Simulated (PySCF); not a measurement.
# C₅H₁₁N: a tour of settings

Which settings matter for C₅H₁₁N (`CNC1CCC1`), and how do bad ones show?

The runs use PySCF 2.14.0, with density-fitted response routines of our own; the level of theory stands in each step. All values are computed, except where a source is named. Atoms are numbered from 0 throughout.

## Step 1: The starting structure

17 atoms, charge 0, multiplicity 1; geometry from: GFN2-xTB.

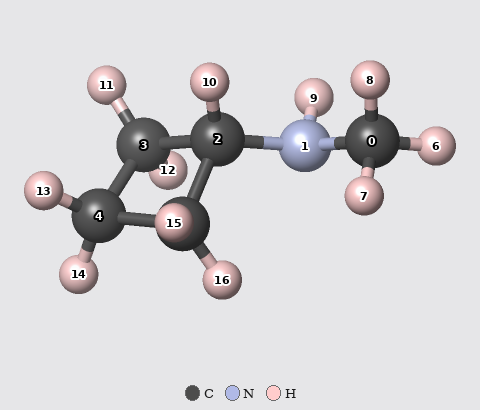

The starting geometry (carbon dark grey, nitrogen light blue, hydrogen pink), atoms numbered.

## Step 2: J couplings: mPW1PW91/def2-SVP

The job: settings as JSON, then the geometry in Å.

```
{"job": {"kind": "j", "xc": "mPW1PW91", "basis": "def2-SVP", "scf": {"aux": "def2-qzvpp-jkfit"}}, "charge": 0, "multiplicity": 1}
C      2.337892    -0.273031    -0.019438
N      1.205007     0.563528    -0.356408
C      0.008399     0.215563     0.374434
C     -1.223409     1.072031     0.039084
C     -2.039524    -0.210908    -0.174626
C     -0.737560    -1.024675    -0.156163
H      3.200646     0.043694    -0.602652
H      2.098577    -1.303219    -0.281453
H      2.600854    -0.243449     1.049861
H      1.432204     1.539182    -0.183332
H      0.184464     0.149797     1.462925
H     -1.569951     1.745527     0.820264
H     -1.073885     1.629983    -0.882230
H     -2.691467    -0.439029     0.666227
H     -2.618630    -0.258042    -1.093761
H     -0.725830    -1.906330     0.480798
H     -0.394785    -1.288592    -1.153441
```

Method: mPW1PW91/def2-SVP indirect spin-spin coupling, non-relativistic, gas phase.

Started as:

```console
> OMP_NUM_THREADS=1 python probes_run.py task.json out
```

One launch serves the whole session: the jobs run in the order shown.

Output:

```text
final grid: 126128 points
cycle   1  E = -251.5920815335  dE =  6.100e-01  |g| = 3.799e-01  |ddm| = 4.187e+00
cycle   2  E = -251.5851615175  dE =  6.920e-03  |g| = 4.322e-01  |ddm| = 1.046e+00
cycle   3  E = -251.6320220855  dE = -4.686e-02  |g| = 3.696e-02  |ddm| = 5.704e-01
cycle   4  E = -251.6322437232  dE = -2.216e-04  |g| = 1.833e-02  |ddm| = 5.920e-02
cycle   5  E = -251.6323159350  dE = -7.221e-05  |g| = 4.712e-03  |ddm| = 2.170e-02
cycle   6  E = -251.6323206858  dE = -4.751e-06  |g| = 9.101e-04  |ddm| = 5.184e-03
cycle   7  E = -251.6323208808  dE = -1.950e-07  |g| = 2.086e-04  |ddm| = 1.124e-03
cycle   8  E = -251.6323208912  dE = -1.039e-08  |g| = 3.595e-05  |ddm| = 2.700e-04
cycle   9  E = -251.6323208914  dE = -2.805e-10  |g| = 1.511e-05  |ddm| = 6.192e-05
converged SCF energy = -251.6323208914

Indirect spin-spin couplings (Hz)
  i      j    bonds     total        FC       PSO       DSO        SD
  0 C    1 N    1    -18.550   -17.934     0.020    -0.083    -0.553
  0 C    2 C    2     -2.803    -2.606    -0.205     0.009         -
  0 C    3 C    3      9.846     9.897     0.025    -0.076         -
  0 C    4 C    4     -0.496    -0.509     0.080    -0.067         -
  0 C    5 C    3      0.310     0.313    -0.005     0.002         -
  0 C    6 H    1    185.450   184.232     0.515     0.703         -
  0 C    7 H    1    177.823   176.605     0.459     0.759         -
  0 C    8 H    1    166.469   165.179     0.550     0.740         -
  0 C    9 H    2     -3.930    -3.848     0.307    -0.389         -
  0 C   10 H    3      4.082     4.029     0.004     0.049         -
  0 C   11 H    4     -0.282    -0.189     0.208    -0.301         -
  0 C   12 H    4     -0.425    -0.340     0.189    -0.273         -
  0 C   15 H    4     -0.172    -0.154     0.022    -0.040         -
  1 N    2 C    1    -21.093   -20.818     0.330    -0.113    -0.493
  1 N    3 C    2     -2.920    -3.008     0.086    -0.008     0.011
  1 N    4 C    3     -3.889    -3.929     0.012     0.022     0.006
  1 N    5 C    2     -5.737    -5.801     0.074    -0.009    -0.000
  1 N    6 H    2     -0.162    -0.074    -0.165     0.068     0.008
  1 N    7 H    2     -0.432    -0.278    -0.197     0.047    -0.002
  1 N    8 H    2      0.000     0.085    -0.206     0.103     0.018
  1 N    9 H    1    -80.164   -77.184    -2.544    -0.411    -0.026
  1 N   10 H    2      0.666     0.701    -0.116     0.062     0.019
  1 N   11 H    3     -1.013    -1.057    -0.072     0.104     0.012
  1 N   12 H    3     -4.363    -4.300     0.004    -0.095     0.028
  1 N   13 H    4     -0.214    -0.272    -0.082     0.150    -0.010
  1 N   14 H    4     -0.526    -0.577    -0.042     0.091     0.003
  1 N   15 H    3     -1.432    -1.468    -0.080     0.108     0.007
  1 N   16 H    3     -3.623    -3.597     0.056    -0.098     0.016
  2 C    3 C    1     79.657    78.727     0.671     0.260         -
  2 C    4 C    2    -17.517   -17.478    -0.102     0.064         -
  2 C    5 C    1     81.438    80.506     0.670     0.262         -
  2 C    6 H    3     12.857    13.062     0.258    -0.463         -
  2 C    7 H    3      1.162     1.171    -0.105     0.096         -
  2 C    8 H    3      2.945     2.953    -0.081     0.074         -
  2 C    9 H    2     -3.641    -3.592     0.129    -0.178         -
  2 C   10 H    1    172.412   171.121     0.056     1.235         -
  2 C   11 H    2     -6.103    -6.250     0.251    -0.104         -
  2 C   12 H    2     -9.152    -9.461     0.334    -0.026         -
  2 C   13 H    3      1.248     1.290     0.131    -0.173         -
  2 C   14 H    3      9.542     9.747     0.197    -0.402         -
  2 C   15 H    2     -6.426    -6.565     0.233    -0.095         -
  2 C   16 H    2     -9.493    -9.806     0.323    -0.010         -
  3 C    4 C    1     74.414    73.293     0.908     0.214         -
  3 C    5 C    2    -17.704   -17.670    -0.077     0.044         -
  3 C    6 H    4      0.460     0.537     0.224    -0.301         -
  3 C    7 H    4     -0.356    -0.272     0.180    -0.264         -
  3 C    8 H    4     -0.509    -0.450     0.176    -0.235         -
  3 C    9 H    3      3.473     3.432    -0.036     0.078         -
  3 C   10 H    2     -4.881    -5.024     0.228    -0.085         -
  3 C   11 H    1    175.925   174.517     0.518     0.890         -
  3 C   12 H    1    169.067   167.644     0.482     0.941         -
  3 C   13 H    2     -7.813    -8.019     0.372    -0.167         -
  3 C   14 H    2     -7.050    -7.221     0.382    -0.211         -
  3 C   15 H    3      8.665     8.863     0.263    -0.462         -
  3 C   16 H    3      1.102     1.183     0.140    -0.221         -
  4 C    5 C    1     74.688    73.588     0.885     0.215         -
  4 C    6 H    5     -0.255    -0.183     0.221    -0.293         -
  4 C    9 H    4     -0.618    -0.531     0.274    -0.362         -
  4 C   10 H    3      1.056     1.094     0.164    -0.203         -
  4 C   11 H    2     -6.648    -6.822     0.403    -0.229         -
  4 C   12 H    2     -8.598    -8.832     0.389    -0.155         -
  4 C   13 H    1    169.618   168.169     0.589     0.859         -
  4 C   14 H    1    177.890   176.533     0.514     0.843         -
  4 C   15 H    2     -6.558    -6.732     0.395    -0.221         -
  4 C   16 H    2     -8.562    -8.791     0.378    -0.149         -
  5 C    6 H    4      0.460     0.542     0.189    -0.271         -
  5 C    8 H    4      0.735     0.758     0.095    -0.118         -
  5 C    9 H    3     10.448    10.628     0.347    -0.527         -
  5 C   10 H    2     -3.527    -3.679     0.220    -0.068         -
  5 C   11 H    3      8.570     8.772     0.261    -0.463         -
  5 C   12 H    3      1.063     1.151     0.136    -0.224         -
  5 C   13 H    2     -7.795    -7.998     0.367    -0.163         -
  5 C   14 H    2     -6.921    -7.088     0.375    -0.208         -
  5 C   15 H    1    175.421   174.008     0.505     0.908         -
  5 C   16 H    1    170.091   168.693     0.435     0.962         -
  6 H    7 H    2    -14.266   -13.662     1.930    -2.534         -
  6 H    8 H    2    -11.195   -10.590     1.960    -2.564         -
  6 H    9 H    3      1.901     2.015     0.439    -0.553         -
  6 H   10 H    4     -1.144    -0.606     1.118    -1.656         -
  6 H   11 H    5     -0.420    -0.071     0.814    -1.163         -
  6 H   12 H    5     -0.328    -0.100     0.557    -0.785         -
  6 H   13 H    6     -0.363    -0.016     0.825    -1.173         -
  6 H   14 H    6     -0.198     0.082     0.664    -0.944         -
  6 H   15 H    5     -0.313     0.043     0.786    -1.143         -
  6 H   16 H    5     -0.191     0.005     0.379    -0.574         -
  7 H    8 H    2    -11.445   -10.932     1.823    -2.335         -
  7 H    9 H    3     10.123    11.242     2.508    -3.627         -
  7 H   10 H    4      0.454     0.563     0.206    -0.315         -
  7 H   11 H    5     -0.364     0.027     0.888    -1.279         -
  7 H   12 H    5     -0.338    -0.038     0.664    -0.964         -
  7 H   13 H    6     -0.258    -0.020     0.570    -0.808         -
  7 H   14 H    6     -0.195     0.006     0.478    -0.680         -
  7 H   15 H    5      0.430     0.160    -0.686     0.956         -
  7 H   16 H    5      0.373    -0.140    -1.211     1.725         -
  8 H    9 H    3      0.786     1.057     0.645    -0.916         -
  8 H   10 H    4      0.987     0.516    -1.065     1.536         -
  8 H   11 H    5     -0.203     0.006     0.464    -0.673         -
  8 H   12 H    5     -0.410    -0.059     0.798    -1.149         -
  8 H   13 H    6     -0.241    -0.020     0.534    -0.755         -
  8 H   14 H    6     -0.335    -0.005     0.799    -1.128         -
  8 H   16 H    5     -0.357    -0.062     0.653    -0.948         -
  9 H   10 H    3      0.142     0.389     0.622    -0.870         -
  9 H   11 H    4     -0.267    -0.215     0.045    -0.096         -
  9 H   13 H    5     -0.438     0.008     1.055    -1.501         -
  9 H   14 H    5     -0.340     0.047     0.898    -1.284         -
  9 H   15 H    4     -0.572     0.092     1.476    -2.140         -
  9 H   16 H    4     -1.025    -0.459     1.296    -1.862         -
 10 H   11 H    3      5.467     5.312    -0.100     0.255         -
 10 H   12 H    3      4.338     5.132     1.632    -2.425         -
 10 H   14 H    4     -1.626    -0.894     1.470    -2.202         -
 10 H   15 H    3      4.783     4.601    -0.126     0.308         -
 10 H   16 H    3      4.147     4.923     1.620    -2.396         -
 11 H   12 H    2    -12.819   -12.351     1.830    -2.297         -
 11 H   13 H    3      6.887     6.800     0.092    -0.004         -
 11 H   14 H    3      1.523     2.158     1.328    -1.963         -
 11 H   15 H    4      1.532     2.070     1.127    -1.666         -
 11 H   16 H    4     -1.668    -0.906     1.522    -2.283         -
 12 H   13 H    3      6.190     7.012     1.705    -2.527         -
 12 H   14 H    3      7.160     7.043     0.027     0.091         -
 12 H   15 H    4     -1.675    -0.909     1.521    -2.287         -
 12 H   16 H    4     -0.269    -0.197     0.110    -0.182         -
 13 H   14 H    2    -12.935   -12.427     1.914    -2.422         -
 13 H   15 H    3      6.878     6.786     0.074     0.018         -
 13 H   16 H    3      6.265     7.082     1.691    -2.509         -
 14 H   15 H    3      1.508     2.141     1.315    -1.947         -
 14 H   16 H    3      7.161     7.039     0.015     0.107         -
 15 H   16 H    2    -12.858   -12.403     1.780    -2.236         -
```

It took 57 s on 1 thread, shared host.

This basis has no tight s functions, so the Fermi-contact terms are rough.

Couplings of 1 Hz or more, nine at most for each number of bonds, with means over like pairs (isotopes 13C, 1H, 15N):

```tsv
pair	bonds	J (Hz)	Fermi contact (Hz)	dihedral (°)
C4–H14	1	177.9	176.5	–
C0–H6	1	176.6	175.3	–
C3–H11	1	175.7	174.3	–
C2–H10	1	172.4	171.1	–
C4–H13	1	169.6	168.2	–
C3–H12	1	169.6	168.2	–
C2–C3	1	80.5	79.6	–
N1–H9	1	-80.2	-77.2	–
C3–C4	1	74.6	73.4	–
C3–C5	2	-17.7	-17.7	–
C2–C4	2	-17.5	-17.5	–
H13–H14	2	-12.9	-12.4	–
H11–H12	2	-12.8	-12.4	–
H6–H7	2	-12.3	-11.7	–
C2–H12	2	-9.3	-9.6	–
C4–H12	2	-8.6	-8.8	–
C3–H13	2	-7.8	-8.0	–
C3–H14	2	-7.0	-7.2	–
C2–H14	3	9.5	9.7	–
C3–H15	3	8.6	8.8	–
H12–H14	3	7.2	7.0	-18
C3–H9	3	7.0	7.0	–
H11–H13	3	6.9	6.8	-17
H12–H13	3	6.2	7.0	-145
C2–H6	3	5.7	5.7	–
H10–H11	3	5.1	5.0	19
C0–C3	3	5.1	5.1	–
H11–H16	4	-1.7	-0.9	–
H10–H14	4	-1.6	-0.9	–
H11–H15	4	1.5	2.1	–
```

The spin-dipole term was solved for some atoms only; pairs without it lack that part.

Quadrupole couplings from the field gradients of the same density:

```tsv
atom	isotope	eQq/h (MHz)	η
N1	14N	-5.434	0.04
```

## Step 3: Shielding tensors: r2SCAN/pcSseg-1

Same as in step 2 but for these lines:

```diff
@@ -1,2 +1,2 @@
-{"job": {"kind": "j", "xc": "mPW1PW91", "basis": "def2-SVP", "scf": {"aux": "def2-qzvpp-jkfit"}}, "charge": 0, "multiplicity": 1}
+{"job": {"kind": "nmr", "xc": "r2SCAN", "basis": "pcSseg-1", "pop": false, "grid": 0, "scf": {"max_cycle": 91}}, "charge": 0, "multiplicity": 1}
 C      2.337892    -0.273031    -0.019438
```

Level: r2SCAN/pcSseg-1.

Output:

```text
NotImplementedError: meta-GGA GIAO
```

It took 40 s on 1 thread, shared host.

Why it failed: This response code has no terms for the kinetic-energy density, so it refuses meta-GGA functionals here. The remedy is to take a GGA or a hybrid, or another code.

## Step 4: Shielding tensors: BHandHLYP/pcSseg-1

Same as in step 3 but for these lines:

```diff
@@ -1,4 +1,4 @@
-{"job": {"kind": "nmr", "xc": "r2SCAN", "basis": "pcSseg-1", "pop": false, "grid": 0, "scf": {"max_cycle": 91}}, "charge": 0, "multiplicity": 1}
+{"job": {"kind": "nmr", "xc": "BHandHLYP", "basis": "pcSseg-1", "pop": false, "scf": {"max_cycle": 94}}, "charge": 0, "multiplicity": 1}
 C      2.337892    -0.273031    -0.019438
-N      1.205007     0.563528    -0.356408
+N      1.771450     0.145248    -0.187923
 C      0.008399     0.215563     0.374434
```

Level: GIAO BHandHLYP/pcSseg-1 NMR shielding, non-relativistic, gas phase.

Output:

```text
final grid: 126128 points
cycle   1  E = -249.5295692127  dE =  3.747e+00  |g| = 1.226e+00  |ddm| = 3.933e+00
cycle   2  E = -249.1399220441  dE =  3.896e-01  |g| = 1.689e+00  |ddm| = 4.072e+00
cycle   3  E = -249.8150464277  dE = -6.751e-01  |g| = 2.067e-01  |ddm| = 3.315e+00
cycle   4  E = -249.8228616661  dE = -7.815e-03  |g| = 1.380e-01  |ddm| = 4.039e-01
cycle   5  E = -249.8280457378  dE = -5.184e-03  |g| = 2.094e-02  |ddm| = 1.969e-01
cycle   6  E = -249.8281743928  dE = -1.287e-04  |g| = 6.699e-03  |ddm| = 4.106e-02
cycle   7  E = -249.8282121730  dE = -3.778e-05  |g| = 2.859e-03  |ddm| = 2.940e-02
cycle   8  E = -249.8282251678  dE = -1.299e-05  |g| = 1.281e-03  |ddm| = 1.940e-02
cycle   9  E = -249.8282282127  dE = -3.045e-06  |g| = 4.650e-04  |ddm| = 1.146e-02
cycle  10  E = -249.8282285587  dE = -3.461e-07  |g| = 1.841e-04  |ddm| = 3.866e-03
cycle  11  E = -249.8282285981  dE = -3.940e-08  |g| = 9.065e-05  |ddm| = 1.105e-03
cycle  12  E = -249.8282286074  dE = -9.316e-09  |g| = 3.065e-05  |ddm| = 5.634e-04
cycle  13  E = -249.8282286093  dE = -1.837e-09  |g| = 2.013e-05  |ddm| = 2.590e-04
cycle  14  E = -249.8282286097  dE = -3.918e-10  |g| = 1.158e-05  |ddm| = 1.297e-04
converged SCF energy = -249.8282286097

GIAO shielding tensors (ppm)
atom      isotropic    diamagn.    paramagn.     s11        s22        s33       span
  0 C      119.976     265.133    -145.157     48.775     95.649    215.505    166.730
  1 N     -171.487     332.959    -504.446   -596.629    -37.437    119.606    716.235
  2 C       39.683     251.750    -212.067    -36.127      0.444    154.732    190.859
  3 C      149.048     248.775     -99.727    117.585    152.967    176.592     59.007
  4 C      172.226     250.376     -78.150    160.168    174.030    182.481     22.314
  5 C      160.881     247.429     -86.548    151.738    156.843    174.062     22.323
  6 H       14.137      27.118     -12.981      7.546     15.367     19.499     11.953
  7 H       17.602      24.207      -6.605     10.315     18.289     24.202     13.888
  8 H       18.487      25.619      -7.133     10.766     13.905     30.789     20.022
  9 H       21.491      23.729      -2.238     11.355     20.412     32.705     21.349
 10 H       27.859      30.890      -3.031     23.045     27.185     33.347     10.302
 11 H       29.218      29.680      -0.462     25.722     26.650     35.282      9.560
 12 H       29.449      30.305      -0.856     26.696     28.345     33.306      6.611
 13 H       30.043      29.706       0.337     26.987     27.310     35.830      8.843
 14 H       29.870      29.153       0.718     26.454     26.874     36.283      9.829
 15 H       29.033      29.440      -0.407     25.649     26.085     35.364      9.715
 16 H       29.500      29.922      -0.422     26.145     27.492     34.863      8.719
```

It took 60 s on 1 thread, shared host.

It converged, yet the result is unsound: one atom of the first bond was moved so that the bond is 0.5 times as long.

[end of part 1 of 2]
